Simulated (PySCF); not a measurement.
## Run report: C6H8NO2 (charge −1), NMR shielding calculation

- system: C6H8NO2, charge −1
- method: GIAO LC-wPBE/IGLO-II NMR shielding, non-relativistic, IEF-PCM chloroform (PySCF 2.14.0)

The geometry comes from this level: GFN2-xTB. It belongs to a series of runs on one base structure; here: solvent chloroform; LC-wPBE/IGLO-II; aux def2-universal-jkfit. Figures and captions count atoms from 1; the log counts them from 0 in places.

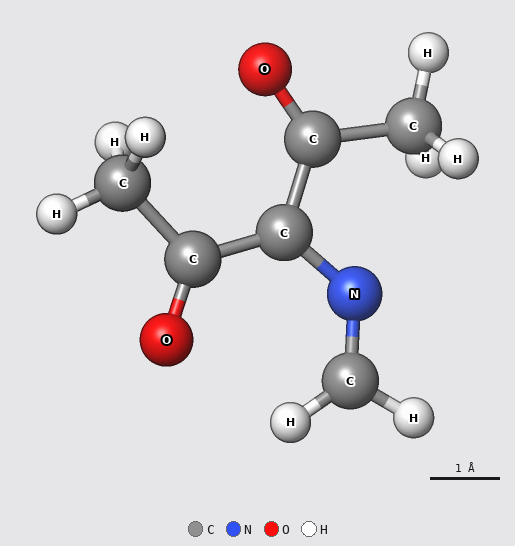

**Figure 1.** The structure (ball-and-stick view, seen at a tilt). Bond lengths as drawn: C–C 1.43 to 1.53 Å, C–H 1.09 Å, C–N 1.27 to 1.38 Å and C–O 1.24 Å.

## Input
```
{"job": {"kind": "nmr", "xc": "LC-wPBE", "basis": "IGLO-II", "solvent": "chloroform", "pop": false, "scf": {"aux": "def2-universal-jkfit"}}, "charge": -1, "multiplicity": 1}
C     -1.271861     2.068967    -0.810407
N     -1.196831     0.876109    -0.389951
C     -0.052692     0.181056    -0.058400
C      1.267139     0.730723    -0.136356
C      2.432575    -0.171931     0.252264
O      1.533447     1.887431    -0.498971
C     -0.326820    -1.150104     0.376194
C     -1.809198    -1.539394     0.372085
O      0.493820    -2.002283     0.745289
H     -0.448183     2.756296    -0.984877
H     -2.272377     2.446285    -1.018365
H      3.363737     0.385547     0.142550
H      2.449454    -1.054248    -0.382730
H      2.319923    -0.512613     1.278402
H     -2.376074    -0.857033     0.998848
H     -2.202700    -1.474137    -0.638739
H     -1.910358    -2.558641     0.743252
```

The first line tells a small driver script what to run in PySCF; the rest is the geometry in Å.

Launched with:
```bash
OMP_NUM_THREADS=1 python <driver script> task.json out
```

## Log
```
final grid: 143632 points
cycle   1  E = -438.2843358340  dE =  1.675e+00  |g| = 1.220e+00  |ddm| = 3.344e+00
cycle   2  E = -438.1199231670  dE =  1.644e-01  |g| = 1.653e+00  |ddm| = 2.230e+00
cycle   3  E = -438.5681034829  dE = -4.482e-01  |g| = 9.376e-02  |ddm| = 1.332e+00
cycle   4  E = -438.5698989269  dE = -1.795e-03  |g| = 6.191e-02  |ddm| = 1.193e-01
cycle   5  E = -438.5707763844  dE = -8.775e-04  |g| = 1.839e-02  |ddm| = 5.793e-02
cycle   6  E = -438.5708764251  dE = -1.000e-04  |g| = 5.235e-03  |ddm| = 2.402e-02
cycle   7  E = -438.5708939427  dE = -1.752e-05  |g| = 2.330e-03  |ddm| = 1.204e-02
cycle   8  E = -438.5708974869  dE = -3.544e-06  |g| = 8.760e-04  |ddm| = 5.820e-03
cycle   9  E = -438.5708979204  dE = -4.335e-07  |g| = 3.869e-04  |ddm| = 2.022e-03
cycle  10  E = -438.5708980363  dE = -1.159e-07  |g| = 2.002e-04  |ddm| = 8.454e-04
cycle  11  E = -438.5708980567  dE = -2.035e-08  |g| = 8.067e-05  |ddm| = 3.740e-04
cycle  12  E = -438.5708980602  dE = -3.511e-09  |g| = 3.389e-05  |ddm| = 1.767e-04
cycle  13  E = -438.5708980609  dE = -7.017e-10  |g| = 1.015e-05  |ddm| = 8.189e-05
converged SCF energy = -438.5708980609

GIAO shielding tensors (ppm)
atom      isotropic    diamagn.    paramagn.     s11        s22        s33       span
  0 C       56.812     252.303    -195.492    -37.138     64.385    143.187    180.326
  1 N     -126.044     324.650    -450.694   -468.167   -177.957    267.994    736.162
  2 C       68.994     258.822    -189.828     -1.489     71.518    136.954    138.443
  3 C       -6.453     245.700    -252.153    -79.653    -44.256    104.552    184.205
  4 C      155.890     247.198     -91.308    131.494    152.481    183.696     52.203
  5 O     -122.215     402.654    -524.869   -540.112   -166.540    340.007    880.119
  6 C      -16.240     244.634    -260.873   -102.325    -45.372     98.979    201.304
  7 C      158.859     246.045     -87.186    133.659    157.607    185.310     51.652
  8 O     -123.971     403.746    -527.717   -543.085   -173.281    344.453    887.538
  9 H       23.833      33.390      -9.557     19.703     24.353     27.443      7.739
 10 H       25.782      31.291      -5.509     23.541     25.650     28.155      4.614
 11 H       30.793      31.488      -0.695     27.299     29.991     35.089      7.790
 12 H       29.612      31.671      -2.059     26.004     30.370     32.462      6.458
 13 H       29.497      31.677      -2.180     25.734     30.395     32.361      6.627
 14 H       29.356      30.455      -1.099     25.304     29.912     32.852      7.548
 15 H       29.530      30.419      -0.889     25.742     29.800     33.047      7.305
 16 H       31.061      31.032       0.029     27.672     30.205     35.307      7.635
```

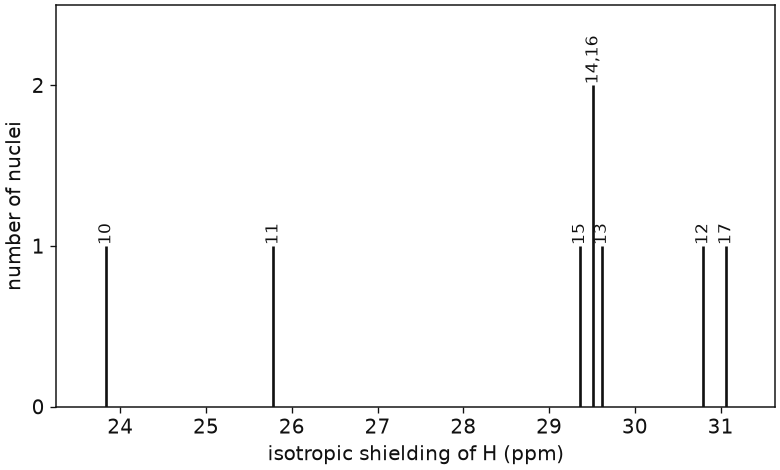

**Figure 2.** Isotropic shieldings of the hydrogen nuclei in this fixed geometry, labelled by atom number; shielding grows to the right, so chemical shift grows to the left. The least shielded is H10 (23.8 ppm), the most shielded H17 (31.1 ppm).

## Summary

| quantity | value |
| --- | --- |
| outcome | converged |
| total energy | −438.570898 hartree |
| HOMO | −6.72 eV |
| LUMO | 3.28 eV |
| isotropic shielding, C | −16.2 to 158.9 ppm |
| isotropic shielding, N | −126.0 ppm |
| isotropic shielding, O | −124.0 to −122.2 ppm |
| isotropic shielding, H | 23.8 to 31.1 ppm |
| hardware | 1 CPU thread, shared host |
| wall time | 35 s |
| peak memory | 1.3 GiB |

## Remarks

Settings chosen away from the usual ones: solvent chloroform; LC-wPBE/IGLO-II; aux def2-universal-jkfit.

Hardware used: one thread of Intel Xeon 6975P-C. The machine was shared with other jobs.
